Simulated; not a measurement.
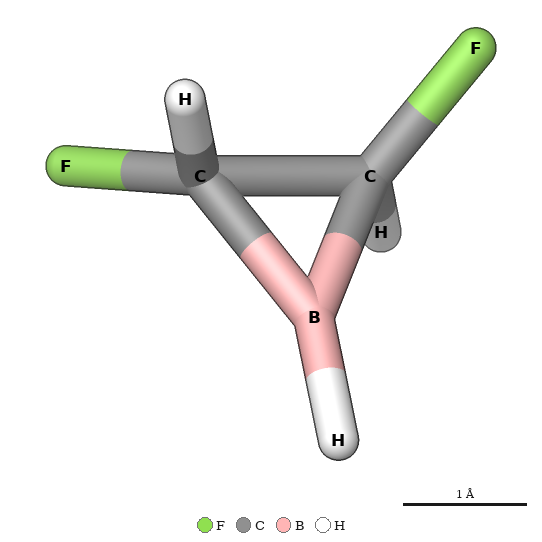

Starting geometry of the run.

The calculation was set up as follows.

```yaml
crystal:
  periodic: [false, false, false]
  atoms:
    - {symbol: F, position_ang: [-1.133301, -0.415030, 1.583024]}
    - {symbol: C, position_ang: [-0.211338, 0.132561, 0.740796]}
    - {symbol: B, position_ang: [0.981289, -0.436523, -0.060362]}
    - {symbol: C, position_ang: [-0.309179, 0.093854, -0.724814]}
    - {symbol: F, position_ang: [-0.597995, 1.177512, -1.500365]}
    - {symbol: H, position_ang: [0.135592, 1.111770, 1.104425]}
    - {symbol: H, position_ang: [2.060991, -0.914735, -0.119832]}
    - {symbol: H, position_ang: [-0.833960, -0.806609, -1.078673]}
basis:
  gaussian: {orbitals: "6-31G*"}
hamiltonian: {xc: {name: BLYP}, dispersion: d3bjatm}
md: {timestep: 1 fs, n_steps: 20, ensemble: nvt_langevin, temperature: 1500, initial_velocities: maxwell_boltzmann, friction: 0.01, seed: 756}
```

It was started with:

```sh
dft run in.yaml --threads 2 --pin off --events-out ev --progress --plain --max-ram 4352MiB
```

Result (its end):

```
mean field -8226.92943201 eV, -302.3340802133 hartree, gradient 1.2e-5 eV, S^2 0.000000; 1 other end points of the search recorded, 0 dependent functions left out
the calculation of the forces begins
reference -8226.92966422 eV, -302.3340887468 hartree; 19, 19 occupied and 62, 62 virtual orbitals, 855 factors
md step    20: t =    20.00 fs  T =   622.9 K  F+E_penalty+E_count = -8227.16684192 eV  E_kin = 0.644166 eV  (49 SCF iters, 3 dispersion substeps)
Total energy: -8227.16707413 eV, -302.3428134001 hartree
Atom 0 at    -1.155424    -0.506636     1.789540 Å, force     1.085207     0.740362    -1.780390 eV/Å
Atom 1 at    -0.210975     0.053777     0.821163 Å, force     0.887981     1.295952     0.391908 eV/Å
Atom 2 at     0.885697    -0.544226    -0.171569 Å, force     1.114469    -0.557039    -0.165605 eV/Å
Atom 3 at    -0.277569     0.289059    -0.740743 Å, force    -0.568511    -0.397585     0.198398 eV/Å
Atom 4 at    -0.655473     1.254564    -1.730314 Å, force     0.582522     0.448019     1.418002 eV/Å
Atom 5 at     0.431598     0.906740     1.399151 Å, force    -1.458088    -1.470557    -1.185419 eV/Å
Atom 6 at     1.921478    -1.250474    -0.432027 Å, force    -1.451233     0.936350     0.452342 eV/Å
Atom 7 at    -0.705286    -0.574770    -1.287382 Å, force    -0.192346    -0.995503     0.670764 eV/Å
Dipole moment:     0.327956    -0.133113    -0.074578 e Å
```

The run converged.

Timing: the calculation behind this (8 atoms in its input) took 19 s of wall time on 2 threads of Intel Xeon Platinum 8375C. The host was shared, so the time is rough. The program was a development build.
